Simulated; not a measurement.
C2H5F: geometry relaxation

- system: C2H5F, SMILES CCF
- method: CCSD(T)/def2-SV(P), RHF

The geometry comes from this level: PBE0-D4/def2-TZVP.

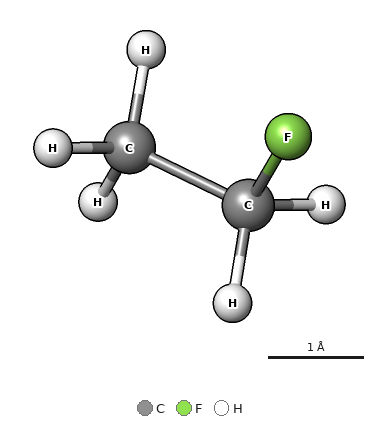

**Figure 1.** The structure as given in the input (ball-and-stick view, seen at a tilt).

### The input
```yaml
crystal:
  periodic: [false, false, false]
  atoms:
    - {symbol: C, position_ang: [-0.431700, 0.566900, -0.264600]}
    - {symbol: C, position_ang: [0.378400, -0.599100, 0.230500]}
    - {symbol: F, position_ang: [1.663300, -0.186400, 0.546500]}
    - {symbol: H, position_ang: [-1.443900, 0.237400, -0.512600]}
    - {symbol: H, position_ang: [0.018600, 0.998500, -1.160400]}
    - {symbol: H, position_ang: [-0.500300, 1.343000, 0.499800]}
    - {symbol: H, position_ang: [0.464000, -1.381500, -0.529800]}
    - {symbol: H, position_ang: [-0.056300, -1.036000, 1.134800]}
basis:
  gaussian:
    orbitals: def2-SV_P_.json
    fitting: {mean_field: cc-pVTZ-jkfit, correlation: cc-pVTZ-rifit}
correlation: {method: ccsd_t, frozen_orbitals: {C: 1, F: 1, H: 0}, diis_vectors: 2}
relax: {max_steps: 60}
output: {orbitals: {seedname: orbitals}}
```

Launch command:
```bash
dft run job.yaml --threads 1 --pin off --max-ram 2610MiB --events-out events.jsonl --progress --plain --runs-dir runs
```

### What the program printed
```
The last accepted step is kept in runs//last_step.txt (removed where the run ends without a failure and the disk answers)
Functional definition: HF
  name "HF"
  exchange = exact_x
  correlation = 0
387 factors; integrals over basis functions are off by at most 1.1e-1 eV
393 factors; integrals over basis functions are off by at most 2.0e-2 eV
mean field evaluation 1: about -4840.0631 eV, gradient 2.5e1 eV
mean field evaluation 2: about -4841.4814 eV, gradient 1.1e1 eV
mean field evaluation 4: about -4841.6966 eV, gradient 6.0e-1 eV
mean field evaluation 8: about -4840.0638 eV, gradient 2.5e1 eV
mean field -4841.69757473 eV, -177.9291040508 hartree, gradient 1.2e-6 eV, S^2 0.000000; 0 other end points of the search recorded, 0 dependent functions left out
3 core orbitals not correlated: weight in the atoms' cores, before any rotation towards them, 1.000 or more for the frozen orbitals, at most 0.000 for the correlated occupied ones
reference -4841.69757473 eV, -177.9291040508 hartree; 10, 10 occupied and 39, 39 virtual orbitals, 393 factors
second order -11.91283303 eV of doubles, -0.00000000 eV of singles
cycle   1  -12.40931487 eV  change   -5.0e-1 eV  update   7.2e-2
cycle   2  -12.72160926 eV  change   -3.1e-1 eV  update   2.1e-2
cycle   3  -12.79000710 eV  change   -6.8e-2 eV  update   9.1e-3
cycle   4  -12.79299401 eV  change   -3.0e-3 eV  update   1.8e-3
cycle   5  -12.79342649 eV  change   -4.3e-4 eV  update   6.6e-4
cycle   6  -12.79276511 eV  change    6.6e-4 eV  update   2.1e-4
cycle   7  -12.79251342 eV  change    2.5e-4 eV  update   7.1e-5
cycle   8  -12.79236686 eV  change    1.5e-4 eV  update   2.7e-5
cycle   9  -12.79232888 eV  change    3.8e-5 eV  update   1.1e-5
cycle  10  -12.79231125 eV  change    1.8e-5 eV  update   4.4e-6
perturbative correction -0.25623503 eV, -0.0094164636 hartree
the calculation of the forces begins
relax step   1: F+E_penalty+E_count = -4854.74612101 eV  Δ(F+E_penalty+E_count) = +0.000e0 eV  max|allowed force component| = 5.280e-1 eV/Å  Δτ_max = 0.0000 Å  (44 SCF iters, accepted)
these checks for a lower state are left out or cut short: starts, cluster_reference, orbital_swaps, neighbouring_geometries, increment
387 factors; integrals over basis functions are off by at most 1.1e-1 eV
393 factors; integrals over basis functions are off by at most 2.0e-2 eV
mean field evaluation 16: about -4841.6810 eV, gradient 1.4e-6 eV
mean field -4841.68102246 eV, -177.9284957662 hartree, gradient 1.4e-6 eV, S^2 0.000000; 0 other end points of the search recorded, 0 dependent functions left out
3 core orbitals not correlated: weight in the atoms' cores, before any rotation towards them, 1.000 or more for the frozen orbitals, at most 0.000 for the correlated occupied ones
reference -4841.68102246 eV, -177.9284957662 hartree; 10, 10 occupied and 39, 39 virtual orbitals, 393 factors
second order -11.94116610 eV of doubles, -0.00000000 eV of singles
cycle   1  -12.43823888 eV  change   -5.0e-1 eV  update   7.3e-2
cycle   2  -12.75522954 eV  change   -3.2e-1 eV  update   2.1e-2
cycle   3  -12.82554150 eV  change   -7.0e-2 eV  update   9.3e-3
cycle   4  -12.82879331 eV  change   -3.3e-3 eV  update   1.9e-3
cycle   5  -12.82927453 eV  change   -4.8e-4 eV  update   6.8e-4
cycle   6  -12.82861088 eV  change    6.6e-4 eV  update   2.2e-4
cycle   7  -12.82835417 eV  change    2.6e-4 eV  update   7.4e-5
cycle   8  -12.82820362 eV  change    1.5e-4 eV  update   2.8e-5
cycle   9  -12.82816402 eV  change    4.0e-5 eV  update   1.1e-5
cycle  10  -12.82814554 eV  change    1.8e-5 eV  update   4.5e-6
cycle  11  -12.82814000 eV  change    5.5e-6 eV  update   2.1e-6
perturbative correction -0.26015256 eV, -0.0095604302 hartree
the calculation of the forces begins
relax step   2: F+E_penalty+E_count = -4854.76931502 eV  Δ(F+E_penalty+E_count) = -2.319e-2 eV  max|allowed force component| = 1.571e-1 eV/Å  Δτ_max = 0.0167 Å  (29 SCF iters, accepted)
these checks for a lower state are left out or cut short: starts, cluster_reference, orbital_swaps, neighbouring_geometries, increment
387 factors; integrals over basis functions are off by at most 1.2e-1 eV
393 factors; integrals over basis functions are off by at most 2.1e-2 eV
mean field -4841.66870980 eV, -177.9280432841 hartree, gradient 1.9e-6 eV, S^2 0.000000; 0 other end points of the search recorded, 0 dependent functions left out
3 core orbitals not correlated: weight in the atoms' cores, before any rotation towards them, 1.000 or more for the frozen orbitals, at most 0.000 for the correlated occupied ones
reference -4841.66870980 eV, -177.9280432841 hartree; 10, 10 occupied and 39, 39 virtual orbitals, 393 factors
second order -11.95109021 eV of doubles, -0.00000000 eV of singles
cycle   1  -12.44861967 eV  change   -5.0e-1 eV  update   7.4e-2
cycle   2  -12.76731506 eV  change   -3.2e-1 eV  update   2.1e-2
cycle   3  -12.83828826 eV  change   -7.1e-2 eV  update   9.3e-3
cycle   4  -12.84164603 eV  change   -3.4e-3 eV  update   1.9e-3
cycle   5  -12.84214615 eV  change   -5.0e-4 eV  update   6.8e-4
cycle   6  -12.84148243 eV  change    6.6e-4 eV  update   2.2e-4
cycle   7  -12.84122425 eV  change    2.6e-4 eV  update   7.5e-5
cycle   8  -12.84107246 eV  change    1.5e-4 eV  update   2.8e-5
cycle   9  -12.84103204 eV  change    4.0e-5 eV  update   1.2e-5
cycle  10  -12.84101312 eV  change    1.9e-5 eV  update   4.6e-6
cycle  11  -12.84100749 eV  change    5.6e-6 eV  update   2.1e-6
perturbative correction -0.26160749 eV, -0.0096138979 hartree
the calculation of the forces begins
relax step   3: F+E_penalty+E_count = -4854.77132478 eV  Δ(F+E_penalty+E_count) = -2.010e-3 eV  max|allowed force component| = 3.728e-2 eV/Å  Δτ_max = 0.0066 Å  (28 SCF iters, accepted)
these checks for a lower state are left out or cut short: starts, cluster_reference, orbital_swaps, neighbouring_geometries, increment
387 factors; integrals over basis functions are off by at most 1.2e-1 eV
393 factors; integrals over basis functions are off by at most 2.2e-2 eV
mean field -4841.66867381 eV, -177.9280419615 hartree, gradient 5.0e-6 eV, S^2 0.000000; 0 other end points of the search recorded, 0 dependent functions left out
3 core orbitals not correlated: weight in the atoms' cores, before any rotation towards them, 1.000 or more for the frozen orbitals, at most 0.000 for the correlated occupied ones
reference -4841.66867381 eV, -177.9280419615 hartree; 10, 10 occupied and 39, 39 virtual orbitals, 393 factors
second order -11.95107217 eV of doubles, -0.00000000 eV of singles
cycle   1  -12.44868658 eV  change   -5.0e-1 eV  update   7.4e-2
cycle   2  -12.76737699 eV  change   -3.2e-1 eV  update   2.1e-2
cycle   3  -12.83833232 eV  change   -7.1e-2 eV  update   9.3e-3
cycle   4  -12.84169296 eV  change   -3.4e-3 eV  update   1.9e-3
cycle   5  -12.84219362 eV  change   -5.0e-4 eV  update   6.8e-4
cycle   6  -12.84153000 eV  change    6.6e-4 eV  update   2.2e-4
cycle   7  -12.84127218 eV  change    2.6e-4 eV  update   7.5e-5
cycle   8  -12.84112054 eV  change    1.5e-4 eV  update   2.8e-5
cycle   9  -12.84108007 eV  change    4.0e-5 eV  update   1.1e-5
cycle  10  -12.84106117 eV  change    1.9e-5 eV  update   4.6e-6
cycle  11  -12.84105553 eV  change    5.6e-6 eV  update   2.1e-6
perturbative correction -0.26161015 eV, -0.0096139957 hartree
the calculation of the forces begins
relax step   4: F+E_penalty+E_count = -4854.77133949 eV  Δ(F+E_penalty+E_count) = -1.471e-5 eV  max|allowed force component| = 1.541e-2 eV/Å  Δτ_max = 0.0005 Å  (24 SCF iters, accepted)
these checks for a lower state are left out or cut short: starts, cluster_reference, orbital_swaps, neighbouring_geometries, increment
387 factors; integrals over basis functions are off by at most 1.2e-1 eV
393 factors; integrals over basis functions are off by at most 2.1e-2 eV
mean field -4841.66912011 eV, -177.9280583628 hartree, gradient 3.8e-6 eV, S^2 0.000000; 0 other end points of the search recorded, 0 dependent functions left out
3 core orbitals not correlated: weight in the atoms' cores, before any rotation towards them, 1.000 or more for the frozen orbitals, at most 0.000 for the correlated occupied ones
reference -4841.66912011 eV, -177.9280583628 hartree; 10, 10 occupied and 39, 39 virtual orbitals, 393 factors
second order -11.95067042 eV of doubles, -0.00000000 eV of singles
cycle   1  -12.44839045 eV  change   -5.0e-1 eV  update   7.3e-2
cycle   2  -12.76702716 eV  change   -3.2e-1 eV  update   2.1e-2
cycle   3  -12.83793576 eV  change   -7.1e-2 eV  update   9.3e-3
cycle   4  -12.84129666 eV  change   -3.4e-3 eV  update   1.9e-3
cycle   5  -12.84179703 eV  change   -5.0e-4 eV  update   6.8e-4
cycle   6  -12.84113375 eV  change    6.6e-4 eV  update   2.2e-4
cycle   7  -12.84087620 eV  change    2.6e-4 eV  update   7.5e-5
cycle   8  -12.84072478 eV  change    1.5e-4 eV  update   2.8e-5
cycle   9  -12.84068446 eV  change    4.0e-5 eV  update   1.1e-5
cycle  10  -12.84066564 eV  change    1.9e-5 eV  update   4.6e-6
cycle  11  -12.84065993 eV  change    5.7e-6 eV  update   2.1e-6
perturbative correction -0.26156306 eV, -0.0096122653 hartree
the calculation of the forces begins
relax step   5: F+E_penalty+E_count = -4854.77134311 eV  Δ(F+E_penalty+E_count) = -3.619e-6 eV  max|allowed force component| = 1.039e-3 eV/Å  Δτ_max = 0.0004 Å  (20 SCF iters, accepted)
387 factors; integrals over basis functions are off by at most 1.2e-1 eV
393 factors; integrals over basis functions are off by at most 2.1e-2 eV
mean field evaluation 32: about -4841.6485 eV, gradient 2.8e0 eV
mean field -4841.66912011 eV, -177.9280583628 hartree, gradient 3.8e-6 eV, S^2 0.000000; 1 other end points of the search recorded, 0 dependent functions left out
3 core orbitals not correlated: weight in the atoms' cores, before any rotation towards them, 1.000 or more for the frozen orbitals, at most 0.000 for the correlated occupied ones
reference -4841.66912011 eV, -177.9280583628 hartree; 10, 10 occupied and 39, 39 virtual orbitals, 393 factors
second order -11.95067042 eV of doubles, -0.00000000 eV of singles
cycle   1  -12.44839045 eV  change   -5.0e-1 eV  update   7.3e-2
cycle   2  -12.76702716 eV  change   -3.2e-1 eV  update   2.1e-2
cycle   3  -12.83793576 eV  change   -7.1e-2 eV  update   9.3e-3
cycle   4  -12.84129666 eV  change   -3.4e-3 eV  update   1.9e-3
cycle   5  -12.84179703 eV  change   -5.0e-4 eV  update   6.8e-4
cycle   6  -12.84113375 eV  change    6.6e-4 eV  update   2.2e-4
cycle   7  -12.84087620 eV  change    2.6e-4 eV  update   7.5e-5
cycle   8  -12.84072477 eV  change    1.5e-4 eV  update   2.8e-5
cycle   9  -12.84068445 eV  change    4.0e-5 eV  update   1.1e-5
cycle  10  -12.84066564 eV  change    1.9e-5 eV  update   4.6e-6
cycle  11  -12.84065995 eV  change    5.7e-6 eV  update   2.1e-6
```

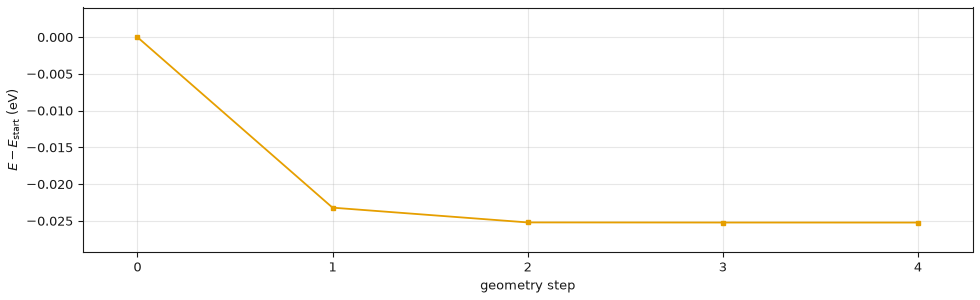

**Figure 2.** Progress of the relaxation, step by step (the first geometry is step 0 here and step 1 in the log).

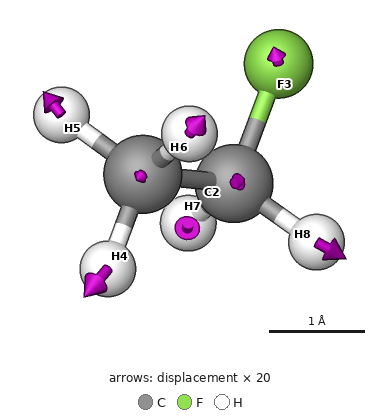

**Figure 3.** The starting structure with the displacements as pink arrows, magnified 20 times (ball-and-stick view, seen at a tilt). The two geometries are laid on each other by the best rigid fit. The atom that moves furthest after the best rigid fit is H4 (0.024 Å). Largest moves by element: H 0.024 Å, F 0.011 Å, C 0.009 Å. Among the contacts that change: C1–H4 1.093 → 1.109 Å, C1–C2 1.504 → 1.517 Å. After 4 geometry steps the energy has fallen by 0.025 eV. The largest force component goes from 0.53 to 0.001 eV/Å. (Atoms are counted from 1 in the order of the input.)

```
perturbative correction -0.26156307 eV, -0.0096122654 hartree
the calculation of the forces begins
Total energy: -4854.77134313 eV, -178.4095561779 hartree
Atom 0 at    -0.437204     0.568314    -0.266644 Å, force    -0.000807    -0.000182    -0.000179 eV/Å
Atom 1 at     0.385265    -0.603987     0.233701 Å, force     0.000338     0.001039    -0.000165 eV/Å
Atom 2 at     1.667136    -0.176266     0.545584 Å, force     0.000123    -0.000564     0.000167 eV/Å
Atom 3 at    -1.465952     0.240578    -0.520168 Å, force     0.000435     0.000423     0.000049 eV/Å
Atom 4 at     0.029096     1.005519    -1.171455 Å, force    -0.000169     0.000006    -0.000002 eV/Å
Atom 5 at    -0.496861     1.354734     0.511335 Å, force    -0.000154     0.000015    -0.000099 eV/Å
Atom 6 at     0.468777    -1.397980    -0.537042 Å, force     0.000189    -0.000429    -0.000102 eV/Å
Atom 7 at    -0.058158    -1.048113     1.148891 Å, force     0.000045    -0.000308     0.000330 eV/Å
Dipole moment:    -0.369585    -0.089854    -0.096866 e Å
```

### Trajectory as extended XYZ (Å, eV, eV/Å), 5 frames, from step=1 to step=5
```
8
Properties=species:S:1:pos:R:3:forces:R:3 step=1 energy=-4854.74612
C    -0.4317    0.5669   -0.2646    0.0105  -0.1661   0.0346
C     0.3784   -0.5991    0.2305    0.3858   0.2092   0.0794
F     1.6633   -0.1864    0.5465    0.1238   0.0878   0.0202
H    -1.4439    0.2374   -0.5126   -0.5280  -0.1490  -0.1340
H     0.0186    0.9985   -1.1604    0.2627   0.2180  -0.4415
H    -0.5003    1.3430    0.4998    0.0006   0.3936   0.3992
H     0.4640   -1.3815   -0.5298   -0.0070  -0.3770  -0.3654
H    -0.0563   -1.0360    1.1348   -0.2484  -0.2165   0.4076
8
Properties=species:S:1:pos:R:3:forces:R:3 step=2 energy=-4854.76931
C    -0.4353    0.5676   -0.2659   -0.0232  -0.0128  -0.0052
C     0.3830   -0.6021    0.2326    0.1571   0.0371   0.0416
F     1.6675   -0.1803    0.5465   -0.0082   0.0207  -0.0068
H    -1.4597    0.2387   -0.5178   -0.1290  -0.0360  -0.0328
H     0.0258    1.0034   -1.1687    0.0702   0.0583  -0.1131
H    -0.4983    1.3514    0.5083    0.0027   0.1036   0.1029
H     0.4671   -1.3923   -0.5357   -0.0030  -0.1067  -0.0951
H    -0.0581   -1.0435    1.1449   -0.0666  -0.0642   0.1085
8
Properties=species:S:1:pos:R:3:forces:R:3 step=3 energy=-4854.77132
C    -0.4370    0.5684   -0.2666   -0.0100   0.0020  -0.0037
C     0.3848   -0.6041    0.2336    0.0373   0.0094   0.0098
F     1.6676   -0.1766    0.5458   -0.0234  -0.0068  -0.0060
H    -1.4656    0.2404   -0.5200   -0.0020   0.0011  -0.0008
H     0.0287    1.0058   -1.1715    0.0030  -0.0015  -0.0007
H    -0.4972    1.3550    0.5111    0.0020  -0.0008   0.0027
H     0.4689   -1.3980   -0.5371   -0.0031  -0.0019  -0.0018
H    -0.0581   -1.0481    1.1490   -0.0037  -0.0015   0.0004
8
Properties=species:S:1:pos:R:3:forces:R:3 step=4 energy=-4854.77134
C    -0.4372    0.5683   -0.2667   -0.0018   0.0022  -0.0010
C     0.3851   -0.6040    0.2336    0.0154   0.0020   0.0044
F     1.6675   -0.1764    0.5457   -0.0141  -0.0034  -0.0037
H    -1.4661    0.2407   -0.5202    0.0018   0.0003   0.0005
H     0.0290    1.0055   -1.1715   -0.0003  -0.0003   0.0008
H    -0.4969    1.3547    0.5113    0.0001  -0.0006  -0.0006
H     0.4689   -1.3980   -0.5371   -0.0008   0.0000   0.0004
H    -0.0581   -1.0481    1.1490   -0.0004  -0.0003  -0.0007
8
Properties=species:S:1:pos:R:3:forces:R:3 step=5 energy=-4854.77134
C    -0.4372    0.5683   -0.2666   -0.0008  -0.0002  -0.0002
C     0.3853   -0.6040    0.2337    0.0003   0.0010  -0.0002
F     1.6671   -0.1763    0.5456    0.0001  -0.0006   0.0002
H    -1.4660    0.2406   -0.5202    0.0004   0.0004   0.0000
H     0.0291    1.0055   -1.1715   -0.0002   0.0000   0.0000
H    -0.4969    1.3547    0.5113   -0.0002   0.0000  -0.0001
H     0.4688   -1.3980   -0.5370    0.0002  -0.0004  -0.0001
H    -0.0582   -1.0481    1.1489    0.0000  -0.0003   0.0003
```

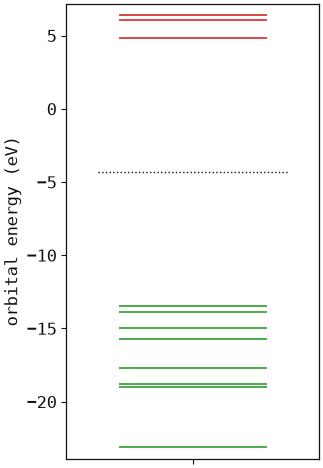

**Figure 4.** Orbital energies near the frontier (SCF reference); the dotted line parts filled from empty levels, and levels within 0.02 eV of each other stand side by side. Highest filled −13.45 eV, lowest empty 4.84 eV, 18.29 eV apart.

### Key numbers

```json
{"quantity": "outcome", "value": "converged"}
{"quantity": "total energy", "value": "−178.409556 hartree"}
{"quantity": "SCF energy", "value": "−177.928058 hartree"}
{"quantity": "MP2 energy", "value": "−178.367237 hartree"}
{"quantity": "CCSD energy", "value": "−178.399944 hartree"}
{"quantity": "correlation energy", "value": "−0.481498 hartree"}
{"quantity": "(T) correction", "value": "−0.009612 hartree"}
{"quantity": "basis functions", "value": "52"}
{"quantity": "largest force", "value": "0.001 eV/Å"}
{"quantity": "T1 diagnostic", "value": "0.009"}
{"quantity": "SCF solution under orbital rotations", "value": "stable"}
{"quantity": "HOMO of the SCF reference", "value": "−13.45 eV"}
{"quantity": "LUMO of the SCF reference", "value": "4.84 eV"}
{"quantity": "hardware", "value": "1 thread of Arm Neoverse N1, 24 GiB of memory available, shared host"}
{"quantity": "wall time", "value": "32 s"}
{"quantity": "peak memory", "value": "0.24 GiB"}
```
